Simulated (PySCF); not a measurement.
## C$_{6}$H$_{8}$BrF: NMR shielding calculation

The run: NMR shielding calculation of C$_{6}$H$_{8}$BrF. Method and program: GIAO PBE0/pcSseg-1 NMR shielding, non-relativistic, gas phase (PySCF 2.14.0).

The geometry comes from this level: GFN2-xTB, MD frame at 800 fs, 300 K. It belongs to a series of runs on one base structure; here: MD frame at 800 fs, 300 K. Figures and captions count atoms from 1; the log counts them from 0 in places.

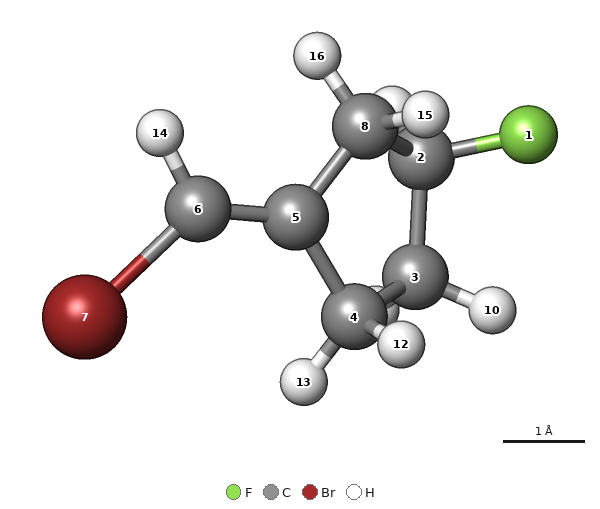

*The input geometry (ball-and-stick view, seen at a tilt; atoms are numbered from 1 in the order of the input).*

Bond lengths as drawn: Br–C 1.99 Å, C–C 1.34 to 1.53 Å, C–F 1.37 Å and C–H 1.05 to 1.15 Å.

## The input
```
{"job": {"kind": "nmr", "xc": "PBE0", "basis": "pcSseg-1", "pop": false}, "charge": 0, "multiplicity": 1}
F     -2.622600     0.525000     1.957100
C     -1.454700    -0.164800     1.777000
C     -1.628100    -0.889400     0.477300
C     -0.567300    -0.342200    -0.478200
C      0.449400     0.289600     0.457500
C      1.781600     0.336100     0.349300
Br     3.033400    -0.431200    -0.991700
C     -0.306300     0.817600     1.591400
H     -1.324600    -0.775800     2.687900
H     -2.582600    -0.710300     0.079600
H     -1.543600    -2.020300     0.517800
H     -0.840100     0.509800    -1.200100
H     -0.186900    -1.132200    -1.085000
H      2.417800     0.699800     1.137800
H     -0.702100     1.835000     1.359700
H      0.364700     0.931500     2.410500
```

The first line tells a small driver script what to run in PySCF; the rest is the geometry in Å.

Command:
```bash
OMP_NUM_THREADS=1 python <driver script> task.json out
```

## Log
```
coarse grid: 63488 points
cycle   1  E = -2906.3666054650  dE = -1.266e-01  |g| = 8.475e-01  |ddm| = 3.801e+00
cycle   2  E = -2906.3453528825  dE =  2.125e-02  |g| = 7.501e-01  |ddm| = 9.364e-01
cycle   3  E = -2906.4175688904  dE = -7.222e-02  |g| = 2.144e-01  |ddm| = 6.823e-01
cycle   4  E = -2906.4248098457  dE = -7.241e-03  |g| = 5.851e-02  |ddm| = 1.843e-01
cycle   5  E = -2906.4254367694  dE = -6.269e-04  |g| = 2.166e-02  |ddm| = 5.792e-02
cycle   6  E = -2906.4255438970  dE = -1.071e-04  |g| = 4.311e-03  |ddm| = 1.995e-02
cycle   7  E = -2906.4255477806  dE = -3.884e-06  |g| = 9.045e-04  |ddm| = 4.798e-03
final grid: 134904 points
cycle   8  E = -2906.4255186614  dE =  4.685e-08  |g| = 1.162e-03  |ddm| = 3.348e-03
cycle   9  E = -2906.4255183894  dE =  2.720e-07  |g| = 1.603e-03  |ddm| = 2.849e-03
cycle  10  E = -2906.4255189856  dE = -5.962e-07  |g| = 1.886e-04  |ddm| = 1.688e-03
cycle  11  E = -2906.4255189927  dE = -7.179e-09  |g| = 3.057e-05  |ddm| = 1.643e-04
cycle  12  E = -2906.4255189929  dE = -1.819e-10  |g| = 1.050e-05  |ddm| = 3.245e-05
```

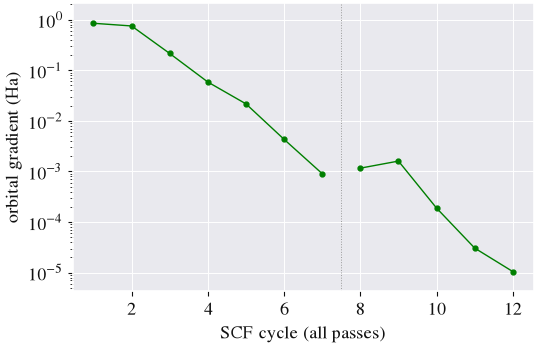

*Convergence of the self-consistent field: orbital gradient against the SCF cycle. The dotted line marks the change from a coarse to the final integration grid.*

The first 7 cycles use a coarse grid, the final grid takes over at cycle 8, and the field converges after 12 cycles in all.

```
converged SCF energy = -2906.4255189929

GIAO shielding tensors (ppm)
atom      isotropic    diamagn.    paramagn.     s11        s22        s33       span
  0 F      353.552     469.581    -116.029    317.734    365.519    377.403     59.669
  1 C       93.554     245.925    -152.371     56.620     83.670    140.372     83.752
  2 C      151.975     247.092     -95.118    122.333    153.553    180.038     57.705
  3 C      151.157     243.885     -92.729    131.677    152.131    169.664     37.987
  4 C       27.938     261.726    -233.788    -79.847     39.430    124.230    204.078
  5 C       59.322     247.212    -187.889    -16.098     78.961    115.104    131.203
  6 Br    1982.858    3123.398   -1140.540   1342.620   1753.200   2852.754   1510.134
  7 C      142.444     244.923    -102.479    117.242    145.605    164.483     47.241
  8 H       26.183      27.833      -1.650     23.192     25.763     29.593      6.401
  9 H       30.165      29.853       0.312     26.038     28.789     35.669      9.631
 10 H       28.439      27.889       0.551     23.427     27.500     34.391     10.964
 11 H       27.804      27.970      -0.166     23.483     26.463     33.465      9.982
 12 H       29.441      30.986      -1.545     23.987     29.932     34.403     10.416
 13 H       25.458      30.227      -4.770     18.634     25.949     31.790     13.156
 14 H       28.302      27.445       0.858     24.498     27.169     33.240      8.742
 15 H       29.264      30.068      -0.805     25.175     29.633     32.983      7.808
```

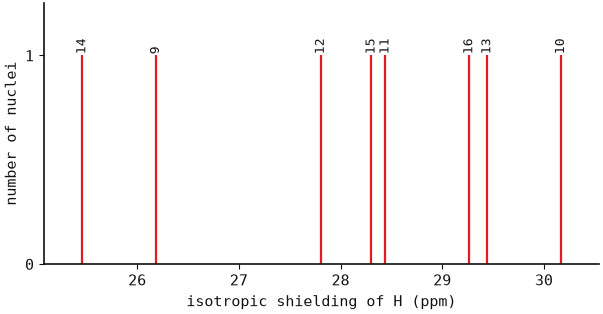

*Isotropic shieldings of the hydrogen nuclei in this fixed geometry, labelled by atom number; shielding grows to the right, so chemical shift grows to the left.*

The least shielded is H14 (25.5 ppm), the most shielded H10 (30.2 ppm).

## Summary

```tsv
quantity	value
outcome	converged
total energy	−2906.425519 hartree
HOMO	−7.12 eV
LUMO	−0.48 eV
dipole moment	0.99 D
isotropic shielding, F	353.6 ppm
isotropic shielding, C	27.9 to 152.0 ppm
isotropic shielding, Br	1982.9 ppm
isotropic shielding, H	25.5 to 30.2 ppm
hardware	1 CPU thread, shared host
wall time	97 s
peak memory	0.88 GiB
```

Spin–orbit coupling is left out, which matters for the heavy atoms.

Hardware: one thread of Intel Xeon at 2.5 GHz. The machine was shared with other jobs.
